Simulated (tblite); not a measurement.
**CH8ClO2Si3: geometry relaxation (part 1 of 2)**

The run: geometry relaxation of CH8ClO2Si3, multiplicity 2. Method and program: GFN2-xTB geometry optimisation, gas phase (tblite 0.8.0).

It belongs to a series of runs on one base structure; here: H removed from Si.

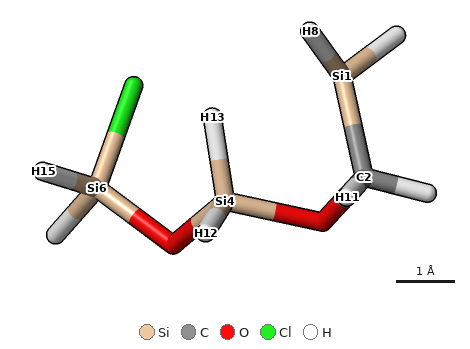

Fig. 1: The starting structure (stick view, seen at a tilt; atoms are numbered from 1 in the order of the input). Bond lengths as drawn: Cl–Si 2.09 Å, C–H 1.09 to 1.13 Å, C–O 1.42 Å, C–Si 1.83 Å, H–Si 1.44 to 1.49 Å and O–Si 1.71 to 1.74 Å.

## Input file
```
{"job": {"kind": "relax", "xc": "GFN2-xTB", "basis": "xTB"}, "charge": 0, "multiplicity": 2}
Si    -2.089600     0.866500     0.495300
C     -2.096100    -0.946600     0.257800
O     -0.803300    -1.397800     0.632100
Si     0.326700    -0.606700    -0.420900
O      1.917800    -0.956900     0.107800
Si     2.965000     0.399400    -0.078000
Cl     2.420800     2.006200     1.140600
H     -2.436400     1.651900    -0.679700
H     -2.612300     1.362200     1.744900
H     -2.830400    -1.503600     0.913500
H     -2.269000    -1.292400    -0.764900
H      0.072600    -1.166800    -1.754700
H      0.054400     0.837300    -0.505100
H      4.306200    -0.072700     0.364800
H      3.069200     0.827900    -1.475300
```

The first line tells a small driver script what to run in tblite; the rest is the geometry in Å.

Run on 1 CPU thread, shared host.

Launch command:
```bash
OMP_NUM_THREADS=1 python <driver script> task.json out
```

## The program's output
```
step      E/eV     max force
  0    -658.02930    3.017
  1    -658.45546    2.031
  2    -658.67999    1.596
  3    -658.76180    0.870
  4    -658.86058    0.693
  5    -658.88872    0.621
  6    -658.96889    0.581
  7    -659.00879    0.618
  8    -659.04439    0.537
  9    -659.07103    0.433
 10    -659.10039    0.502
 11    -659.12941    0.585
 12    -659.15768    0.500
 13    -659.17786    0.378
 14    -659.19563    0.421
 15    -659.22336    0.479
 16    -659.25961    0.575
 17    -659.29163    0.475
 18    -659.32393    0.500
 19    -659.35998    0.528
 20    -659.40127    0.682
 21    -659.44461    0.544
 22    -659.47148    0.393
 23    -659.48721    0.367
 24    -659.49745    0.283
 25    -659.50908    0.248
 26    -659.52437    0.248
 27    -659.54037    0.253
 28    -659.55355    0.277
 29    -659.56364    0.221
 30    -659.57245    0.213
 31    -659.57934    0.199
 32    -659.58542    0.173
 33    -659.59007    0.129
 34    -659.59334    0.120
 35    -659.59571    0.117
 36    -659.59833    0.154
 37    -659.60189    0.176
 38    -659.60555    0.152
 39    -659.60803    0.097
 40    -659.60937    0.100
 41    -659.61055    0.091
 42    -659.61240    0.111
 43    -659.61471    0.118
 44    -659.61659    0.073
 45    -659.61766    0.074
 46    -659.61845    0.064
 47    -659.61931    0.079
 48    -659.62039    0.088
 49    -659.62144    0.072
 50    -659.62220    0.076
 51    -659.62273    0.059
 52    -659.62320    0.056
 53    -659.62389    0.067
 54    -659.62438    0.061
 55    -659.62477    0.053
 56    -659.62509    0.040
 57    -659.62544    0.038
 58    -659.62575    0.035
 59    -659.62594    0.031
 60    -659.62603    0.019
 61    -659.62609    0.023
 62    -659.62617    0.024
 63    -659.62628    0.034
 64    -659.62639    0.032
 65    -659.62646    0.020
 66    -659.62650    0.016
 67    -659.62655    0.018
 68    -659.62662    0.029
 69    -659.62675    0.039
 70    -659.62693    0.038
 71    -659.62712    0.033
 72    -659.62726    0.032
 73    -659.62738    0.034
 74    -659.62752    0.035
 75    -659.62772    0.049
 76    -659.62798    0.042
 77    -659.62824    0.034
 78    -659.62846    0.035
 79    -659.62865    0.041
 80    -659.62887    0.059
 81    -659.62913    0.057
 82    -659.62941    0.044
 83    -659.62971    0.050
 84    -659.63009    0.057
 85    -659.63053    0.048
 86    -659.63091    0.039
 87    -659.63115    0.030
 88    -659.63126    0.043
 89    -659.63140    0.029
 90    -659.63160    0.032
 91    -659.63184    0.036
 92    -659.63205    0.032
 93    -659.63218    0.027
 94    -659.63231    0.026
 95    -659.63243    0.027
 96    -659.63257    0.033
 97    -659.63271    0.036
 98    -659.63289    0.037
 99    -659.63311    0.037
100    -659.63334    0.039
101    -659.63356    0.027
102    -659.63369    0.026
103    -659.63375    0.034
104    -659.63388    0.027
105    -659.63406    0.027
106    -659.63505    0.073
107    -659.63570    0.075
108    -659.63611    0.166
109    -659.63681    0.091
110    -659.63750    0.046
111    -659.63802    0.073
112    -659.63870    0.076
113    -659.63969    0.104
114    -659.64042    0.091
115    -659.64099    0.096
116    -659.64141    0.038
117    -659.64172    0.043
118    -659.64189    0.038
119    -659.64206    0.041
120    -659.64248    0.053
121    -659.64297    0.075
122    -659.64347    0.107
123    -659.64411    0.120
124    -659.64480    0.128
125    -659.64575    0.074
126    -659.64631    0.036
127    -659.64659    0.029
128    -659.64669    0.026
129    -659.64679    0.021
130    -659.64691    0.022
131    -659.64705    0.028
132    -659.64725    0.036
133    -659.64752    0.048
134    -659.64780    0.043
135    -659.64802    0.036
136    -659.64820    0.043
137    -659.64844    0.046
138    -659.64874    0.058
139    -659.64910    0.055
140    -659.64944    0.033
141    -659.64965    0.037
142    -659.64957    0.054
143    -659.64985    0.020
144    -659.64991    0.019
145    -659.65000    0.012
146    -659.65002    0.009
```

## Trajectory as extended XYZ (Å, eV, eV/Å), 15 of the 147 frames kept, from step=0 to step=146
```
15
Properties=species:S:1:pos:R:3:forces:R:3 step=0 energy=-658.02930
Si   -2.0896    0.8665    0.4953   -0.9970   1.9930   0.3530
C    -2.0961   -0.9466    0.2578   -0.6420  -1.8820   0.6210
O    -0.8033   -1.3978    0.6321    2.2390   1.1370  -1.6720
Si    0.3267   -0.6067   -0.4209    0.1860  -2.0910   1.4710
O     1.9178   -0.9569    0.1078   -0.7310   2.7220  -0.9350
Si    2.9650    0.3994   -0.0780   -0.1160  -1.0150   0.9750
Cl    2.4208    2.0062    1.1406    0.2460  -1.0530  -0.8020
H    -2.4364    1.6519   -0.6797   -0.1330  -0.0470  -0.0190
H    -2.6123    1.3622    1.7449   -0.1970  -0.0210   0.1610
H    -2.8304   -1.5036    0.9135    0.6550   0.4740  -0.5040
H    -2.2690   -1.2924   -0.7649   -0.2560   0.1500  -0.0720
H     0.0726   -1.1668   -1.7547    0.3430  -0.0650   0.1630
H     0.0544    0.8373   -0.5051    0.4470  -0.2810   0.0450
H     4.3062   -0.0727    0.3648   -0.7380   0.0310  -0.0310
H     3.0692    0.8279   -1.4753   -0.3070  -0.0530   0.2450
15
Properties=species:S:1:pos:R:3:forces:R:3 step=10 energy=-659.10039
Si   -2.4039    0.9502    0.5322    0.0290  -0.4160   0.0320
C    -2.0508   -0.9136    0.3071   -0.0170   0.0620   0.0190
O    -0.6906   -1.2967    0.5024    0.0380   0.1750  -0.0640
Si    0.3753   -0.6702   -0.5192   -0.1390   0.4720  -0.0280
O     1.8771   -0.7561    0.0829    0.1120  -0.1940  -0.0670
Si    3.0276    0.3729   -0.0594    0.0170   0.1820  -0.0780
Cl    2.4581    1.9238    1.0830    0.2100  -0.1290  -0.1330
H    -2.5556    1.6810   -0.7028   -0.0920   0.0830   0.0750
H    -2.7585    1.3825    1.8580   -0.0420   0.0810   0.0030
H    -2.6227   -1.5376    0.9939   -0.0810   0.0050   0.0180
H    -2.3221   -1.1887   -0.7186   -0.0900  -0.0820   0.0820
H     0.3013   -1.3004   -1.8376    0.1720   0.0360   0.1130
H     0.1096    0.7858   -0.5384   -0.0680  -0.1950  -0.3010
H     4.2376   -0.2554    0.4625   -0.2370   0.0600  -0.1160
H     3.0131    0.8304   -1.4680    0.1880  -0.1380   0.4440
15
Properties=species:S:1:pos:R:3:forces:R:3 step=21 energy=-659.44461
Si   -2.8880    0.8104    0.5990    0.1250  -0.3520  -0.0440
C    -2.1046   -0.9383    0.3461    0.0000   0.0470   0.0510
O    -0.6812   -1.0197    0.4268   -0.2720   0.2310  -0.0770
Si    0.3633   -0.5278   -0.6860   -0.1120   0.2420   0.3440
O     1.8015   -0.6600    0.0514    0.1970   0.2150   0.0800
Si    3.0834    0.3162    0.0101    0.2680   0.1280  -0.3050
Cl    2.6672    1.9414    1.1009    0.0990  -0.1120  -0.0060
H    -2.6905    1.7420   -0.4997    0.0820  -0.0330  -0.0480
H    -2.8069    1.4566    1.9060    0.1340  -0.1840  -0.0810
H    -2.4869   -1.6174    1.1224    0.0960   0.0790  -0.1480
H    -2.4034   -1.3474   -0.6308   -0.0440   0.1050   0.1870
H     0.5678   -1.3329   -1.8592   -0.2040  -0.3600  -0.3530
H     0.0939    0.8565   -1.0687   -0.0350   0.0610  -0.0150
H     4.1974   -0.4753    0.5402   -0.3210   0.1470  -0.0500
H     3.2825    0.8035   -1.3805   -0.0130  -0.2120   0.4640
15
Properties=species:S:1:pos:R:3:forces:R:3 step=31 energy=-659.57934
Si   -2.9495    0.7455    0.5697    0.1070   0.1200   0.0390
C    -2.1363   -0.9598    0.3421   -0.1550   0.0310   0.0100
O    -0.7316   -0.8482    0.4269   -0.0660  -0.1080   0.0710
Si    0.3069   -0.4448   -0.7188   -0.0070  -0.0430   0.0110
O     1.7457   -0.5052    0.0260    0.0780   0.0400  -0.0370
Si    3.1088    0.3549    0.0283    0.0570   0.0360  -0.0060
Cl    2.8068    1.9733    1.1648    0.0700  -0.0720  -0.0870
H    -2.6130    1.6858   -0.4983   -0.0490  -0.0790  -0.0130
H    -2.6488    1.3046    1.8808   -0.0310  -0.0050   0.0490
H    -2.4457   -1.6548    1.1283    0.0360   0.0120   0.0100
H    -2.4390   -1.4006   -0.6129    0.1790  -0.0430  -0.0440
H     0.3636   -1.4055   -1.8105    0.0100  -0.0690  -0.0510
H     0.0831    0.9072   -1.2029   -0.0610   0.1630  -0.0970
H     4.1364   -0.5025    0.5993   -0.1400  -0.0150   0.0400
H     3.4082    0.7580   -1.3448   -0.0280   0.0310   0.1060
15
Properties=species:S:1:pos:R:3:forces:R:3 step=42 energy=-659.61240
Si   -2.9635    0.7282    0.6062   -0.0170   0.1040   0.0350
C    -2.1280   -0.9560    0.3486   -0.0440  -0.0320   0.0270
O    -0.7273   -0.7800    0.4192   -0.0030  -0.0520   0.0000
Si    0.2706   -0.4027   -0.7749    0.0690  -0.0740   0.0130
O     1.7145   -0.4048   -0.0443    0.0020   0.0490   0.0080
Si    3.1287    0.3526    0.0416    0.0000  -0.0030   0.0700
Cl    2.9395    1.9950    1.1605   -0.0040   0.0050   0.0250
H    -2.6649    1.6365   -0.4968   -0.0310   0.0080   0.0170
H    -2.6527    1.2753    1.9238   -0.0210  -0.0080  -0.0590
H    -2.4021   -1.6560    1.1415    0.0480  -0.0370   0.0290
H    -2.3986   -1.4217   -0.6027    0.0260   0.0260  -0.0310
H     0.3579   -1.4464   -1.7901   -0.0450   0.0000  -0.0420
H     0.0186    0.9170   -1.3463   -0.0470   0.0170  -0.0170
H     4.0032   -0.6102    0.6886   -0.0050   0.0150  -0.0180
H     3.4996    0.7810   -1.2969    0.0720  -0.0200  -0.0570
15
Properties=species:S:1:pos:R:3:forces:R:3 step=52 energy=-659.62320
Si   -2.9829    0.7139    0.6327   -0.0130   0.0040   0.0230
C    -2.1129   -0.9568    0.3654   -0.0110  -0.0160  -0.0190
O    -0.7124   -0.7627    0.4023   -0.0200   0.0040  -0.0040
Si    0.2540   -0.3925   -0.8216    0.0290  -0.0200   0.0190
O     1.6945   -0.2959   -0.0950    0.0020   0.0370  -0.0350
Si    3.1496    0.3632    0.0622    0.0220  -0.0510   0.0050
Cl    3.0282    2.0093    1.1839   -0.0210  -0.0030   0.0110
H    -2.7464    1.6332   -0.4761   -0.0120  -0.0180   0.0090
H    -2.6796    1.2869    1.9375    0.0050  -0.0060  -0.0070
H    -2.3499   -1.6786    1.1519   -0.0030   0.0370   0.0250
H    -2.3929   -1.4133   -0.5878   -0.0130   0.0000  -0.0280
H     0.3483   -1.4681   -1.8036    0.0070  -0.0080  -0.0050
H    -0.0646    0.8883   -1.4492   -0.0090   0.0180   0.0140
H     3.9277   -0.6653    0.7305    0.0210   0.0140   0.0320
H     3.6347    0.7463   -1.2551    0.0130   0.0060  -0.0380
15
Properties=species:S:1:pos:R:3:forces:R:3 step=63 energy=-659.62628
Si   -3.0029    0.7046    0.6521    0.0010  -0.0310  -0.0130
C    -2.1138   -0.9543    0.3664   -0.0100   0.0040   0.0090
O    -0.7141   -0.7453    0.3849    0.0020   0.0020  -0.0090
Si    0.2483   -0.3824   -0.8460   -0.0020  -0.0200   0.0060
O     1.6969   -0.2389   -0.1439   -0.0100  -0.0030  -0.0050
Si    3.1717    0.3576    0.0646    0.0000  -0.0080   0.0080
Cl    3.0592    2.0018    1.1928   -0.0110   0.0080  -0.0030
H    -2.8002    1.6216   -0.4629   -0.0100   0.0120  -0.0160
H    -2.6852    1.2848    1.9483    0.0120   0.0030   0.0220
H    -2.3325   -1.6709    1.1633    0.0070   0.0090  -0.0060
H    -2.4051   -1.4171   -0.5814    0.0090   0.0090   0.0110
H     0.3613   -1.4798   -1.8026   -0.0020   0.0050  -0.0050
H    -0.1018    0.8830   -1.4883    0.0080   0.0130   0.0030
H     3.9061   -0.6796    0.7702   -0.0030  -0.0020   0.0030
H     3.7077    0.7228   -1.2394    0.0080  -0.0010  -0.0060
15
Properties=species:S:1:pos:R:3:forces:R:3 step=73 energy=-659.62738
Si   -3.0075    0.7018    0.6592    0.0060  -0.0160  -0.0050
C    -2.1091   -0.9501    0.3700   -0.0060  -0.0050  -0.0050
O    -0.7092   -0.7425    0.3785    0.0010   0.0110  -0.0070
Si    0.2489   -0.3797   -0.8558    0.0040  -0.0040  -0.0010
O     1.7028   -0.2491   -0.1626    0.0130  -0.0100  -0.0040
Si    3.1725    0.3510    0.0675    0.0150   0.0030   0.0110
Cl    3.0329    2.0077    1.1754   -0.0040   0.0000  -0.0030
H    -2.8501    1.6200   -0.4622    0.0020   0.0050  -0.0070
H    -2.6629    1.2756    1.9510    0.0040   0.0280   0.0190
H    -2.3251   -1.6612    1.1725    0.0230  -0.0120  -0.0150
H    -2.4036   -1.4166   -0.5743   -0.0090  -0.0090   0.0010
H     0.3554   -1.4700   -1.8216   -0.0140   0.0060   0.0030
H    -0.0878    0.8953   -1.4867   -0.0120   0.0070   0.0020
H     3.8958   -0.6803    0.7928   -0.0070   0.0000   0.0150
H     3.7427    0.7059   -1.2256   -0.0150  -0.0040  -0.0050
```

Timing: the GFN2-xTB geometry optimisation behind this (15 atoms in its input) took 1.4 s of wall time on one thread of Arm Neoverse V1, with a peak memory of 0.18 GiB. The machine was shared with other jobs.
